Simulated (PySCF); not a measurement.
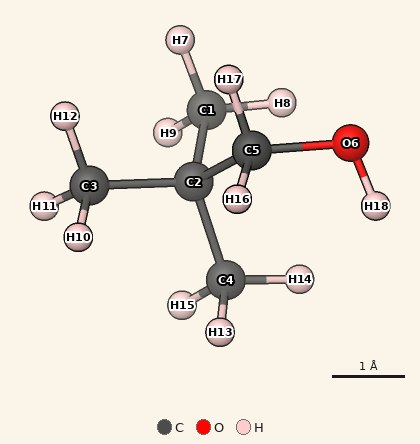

**Figure 1.** The structure as given in the input (ball-and-stick view, seen at a tilt; atoms are numbered from 1 in the order of the input).

C5H12O: single-point calculation

- system: C5H12O
- method: RPA (PBE)/6-31G*, RKS (PySCF 2.14.0)

The geometry comes from this level: PBE0-D4/def2-TZVP.

## The input (input.py)
```python
# CC(C)(C)CO
from pyscf import gto, dft
from pyscf.gw.rpa import RPA

mol = gto.M(
    atom='start.xyz',
    verbose=3,
    max_memory=1860,
    basis='6-31g*',
)

calc0 = dft.RKS(mol)
calc0.xc = 'pbe'
calc0.conv_tol = 1e-10
calc0.grids.level = 5
calc0.kernel()
if not calc0.converged:
    calc0 = calc0.newton().run(calc0.mo_coeff, calc0.mo_occ)

rpa = RPA(calc0, frozen=6)
rpa.kernel()
e_exx = calc0.to_hf().energy_tot(calc0.make_rdm1())
etot = e_exx + rpa.e_corr
print('E = %.10f Eh' % etot)
```

## File start.xyz
```
18

C     -0.341580    -1.384330     0.649610
C      0.137980    -0.083390     0.015960
C      1.631650     0.098580     0.260290
C     -0.135620    -0.105210    -1.485060
C     -0.586020     1.102050     0.659600
O     -1.989860     1.074600     0.522490
H     -0.101730    -1.410250     1.716370
H     -1.423230    -1.490290     0.546890
H      0.136190    -2.246690     0.176700
H      2.001230     1.020450    -0.198510
H      2.197920    -0.735130    -0.162980
H      1.853480     0.142280     1.330520
H      0.161670     0.836830    -1.956920
H     -1.194010    -0.280820    -1.698730
H      0.424710    -0.909470    -1.968610
H     -0.172760     2.037990     0.255090
H     -0.393000     1.099740     1.736380
H     -2.207000     1.233070    -0.399100
```

Run as:
```bash
OMP_NUM_THREADS=1 python input.py
```

## The program's output
```
converged SCF energy = -272.596086788323
E(RPA) = -272.486114145741  E_corr = -1.34279144675972  E_hf = -271.143322698981
E = -272.4817105701 Eh
```

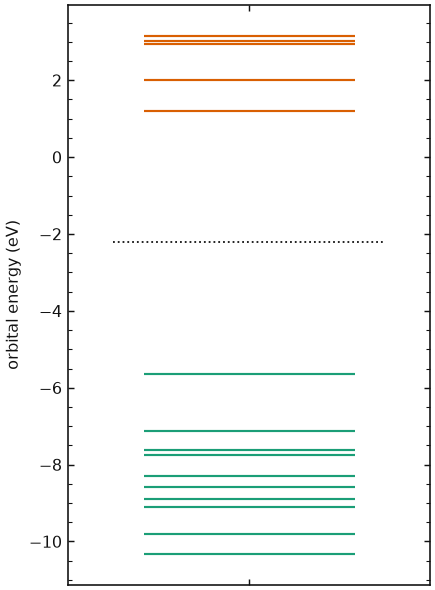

**Figure 2.** Orbital energies near the frontier (SCF reference); the dotted line parts filled from empty levels, and levels within 0.02 eV of each other stand side by side. Highest filled −5.64 eV, lowest empty 1.20 eV, 6.84 eV apart.

## Results in brief

| quantity | value |
| --- | --- |
| outcome | converged |
| total energy | −272.481711 hartree |
| SCF energy | −272.596087 hartree |
| correlation energy | −1.342791 hartree |
| basis functions | 108 |
| HOMO of the SCF reference | −5.64 eV |
| LUMO of the SCF reference | 1.20 eV |
| hardware | 1 thread of Intel Xeon @ 2.70GHz, 189 GiB of memory available, shared host |
| wall time | 51 s |
| peak memory | 0.59 GiB |
